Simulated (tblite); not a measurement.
Property calculation of CH7BrSi3

System: CH7BrSi3.
Method: GFN2-xTB, U-SCC (tblite 0.8.0).

The geometry comes from this level: GFN2-xTB.

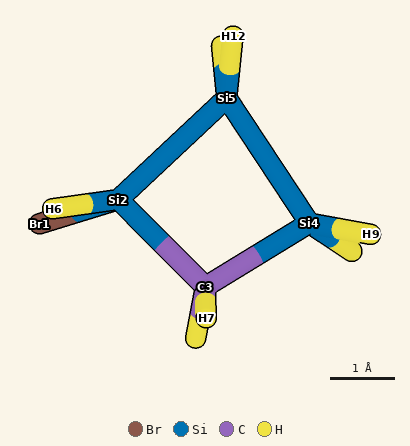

Figure 1. The structure as given in the input (stick view, seen on its broad side; atoms are numbered from 1 in the order of the input).

### The input (xtb_job.py)
```python
# GFN2-xTB single point with population analysis
import json
import numpy as np
from tblite.interface import Calculator
from tblite.interface import symbols_to_numbers

symbols = list(map(str, np.loadtxt("start.xyz", skiprows=2, usecols=0, dtype=str, ndmin=1)))
numbers = np.array(symbols_to_numbers(symbols))
positions = np.loadtxt("start.xyz", skiprows=2, usecols=(1, 2, 3), ndmin=2) / 0.5291772

tb = Calculator("GFN2-xTB", numbers, positions, charge=0, uhf=0)
tb.add("spin-polarization", 1.0)
tb.add("bond-orders")
tb.add("molecular-multipoles")
res = tb.singlepoint()

thr = 0.1
print(f"total energy: {res.get('energy') * 27.211386:.8f} eV")
eps = np.atleast_2d(res.get("orbital-energies")) * 27.211386
occ = np.atleast_2d(res.get("orbital-occupations"))
filled = occ.sum(axis=0) if eps.shape[0] == 1 else occ[0]
homo = np.nonzero(filled > 0.5)[0].max()
print(f"HOMO {eps[0, homo]:.4f} eV")
if homo + 1 < eps.shape[1]:
    print(f"LUMO {eps[0, homo + 1]:.4f} eV, gap {eps[0, homo + 1] - eps[0, homo]:.4f} eV")
mu = res.get("dipole") * 2.541746
print(f"Dipole moment: {np.linalg.norm(mu):.4f} D, components " + " ".join(f"{c:.4f}" for c in mu))
q = res.get("charges")
print("atom     charge    atomic energy/Eh")
for i, (s, e) in enumerate(zip(symbols, res.get("energies"))):
    print(f"{s:<2}{i + 1:<3} {q[i]:9.4f} {e:14.6f}")
bo = res.get("bond-orders")
bo = bo[..., 0] if bo.ndim == 3 else bo
print("Wiberg-Mayer bond orders above {}:".format(thr))
for i in range(len(symbols)):
    for k in range(i):
        if bo[i, k] > thr:
            print(f"  {symbols[k]}{k + 1}-{symbols[i]}{i + 1}  {bo[i, k]:.3f}")
print("traceless quadrupole (xx xy yy xz yz zz, e bohr^2):", np.round(res.get("quadrupole"), 4))
out = {k: np.asarray(res.get(k)).tolist() for k in ("energy", "gradient", "charges", "dipole", "orbital-energies", "orbital-occupations", "bond-orders", "energies", "quadrupole")}
out.update(symbols=symbols, positions=(positions * 0.529177210903).tolist())
json.dump(out, open("results.json", "w"))
```

### File start.xyz
```
12
start geometry
Br    -1.571880     1.643430     2.214500
Si     0.169340     1.173120     0.855140
C      0.499790    -0.724190     0.962510
Si    -0.013900    -1.350820    -0.793500
Si    -0.430320     0.881440    -1.391290
H      1.214450     1.979010     1.485790
H      1.548930    -0.931570     1.172680
H     -0.057060    -1.211870     1.762320
H      1.092340    -2.057000    -1.449930
H     -1.142340    -2.282760    -0.722450
H     -1.779100     1.321310    -1.762840
H      0.469760     1.559900    -2.332930
```

Machine: 1 thread of Intel Xeon @ 3.00GHz (Skylake/Cascade Lake), 64 GiB of memory available, shared host.

Launch command:
```bash
python xtb_job.py
```

### Output
```
------------------------------------------------------------
  cycle        total energy    energy error   density error
------------------------------------------------------------
      1     -14.69557182552  -1.4810252E+01   2.2983180E-01
      2     -14.91728136641  -2.2170954E-01   8.4415406E-02
      3     -14.95230195923  -3.5020593E-02   5.8839942E-02
      4     -14.97061005096  -1.8308092E-02   3.3264667E-02
      5     -14.97319053671  -2.5804857E-03   1.7426940E-02
      6     -14.97366470150  -4.7416479E-04   1.3179702E-02
      7     -14.97414915993  -4.8445843E-04   8.2319858E-03
      8     -14.97428811449  -1.3895455E-04   6.9119448E-03
      9     -14.97450854867  -2.2043419E-04   4.2433273E-03
     10     -14.97455715589  -4.8607217E-05   1.7799518E-03
     11     -14.97456786467  -1.0708778E-05   7.3676826E-04
     12     -14.97456937850  -1.5138264E-06   3.9906815E-04
     13     -14.97456921425   1.6424048E-07   2.4278574E-04
     14     -14.97456973036  -5.1610589E-07   6.8803442E-05
     15     -14.97456973606  -5.6992597E-09   2.4190388E-05
     16     -14.97456973689  -8.3271168E-10   1.2407631E-05
------------------------------------------------------------

 total:                                   0.023 sec
total energy: -407.47879729 eV
HOMO -9.8281 eV
LUMO -6.2971 eV, gap 3.5310 eV
Dipole moment: 6.0900 D, components 3.8229 -1.6709 -4.4365
atom     charge    atomic energy/Eh
Br1     -0.2942      -4.219419
Si2      0.4218      -1.650202
C 3     -0.2693      -2.151966
Si4      0.3741      -1.693105
Si5      0.2957      -1.674765
H 6     -0.0917      -0.507083
H 7     -0.0008      -0.512969
H 8      0.0167      -0.506534
H 9     -0.1179      -0.515564
H 10    -0.1049      -0.511090
H 11    -0.1019      -0.511355
H 12    -0.1278      -0.520517
Wiberg-Mayer bond orders above 0.1:
  Si2-Si4  0.989
  C3-H6  0.888
traceless quadrupole (xx xy yy xz yz zz, e bohr^2): [ -0.0797  18.2155   3.892   26.1526 -16.4255  -3.8123]
```

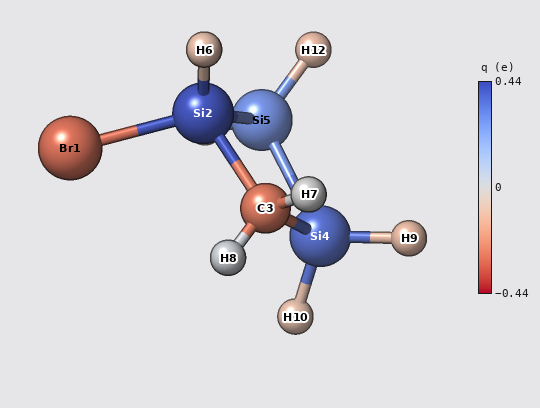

Figure 2. Mulliken charges, as the colour of each atom (ball-and-stick view, seen at a tilt; atoms are numbered from 1 in the order of the input). By element: Br −0.29, Si +0.30 to +0.42, C −0.27 and H −0.13 to +0.02 e.

### Summary

| quantity | value |
| --- | --- |
| outcome | converged |
| total energy | −14.974570 hartree |
| basis functions | 47 |
| largest force | 0.011 eV/Å |
| HOMO | −9.83 eV |
| LUMO | −6.30 eV |
| dipole moment | 6.09 D |
| peak memory | 0.11 GiB |

Run time: the tblite run behind this (12 atoms in its input) took 0.16 s of wall time on one thread of Intel Xeon Platinum 8275CL (Skylake/Cascade Lake). The machine was shared, so the time is rough.
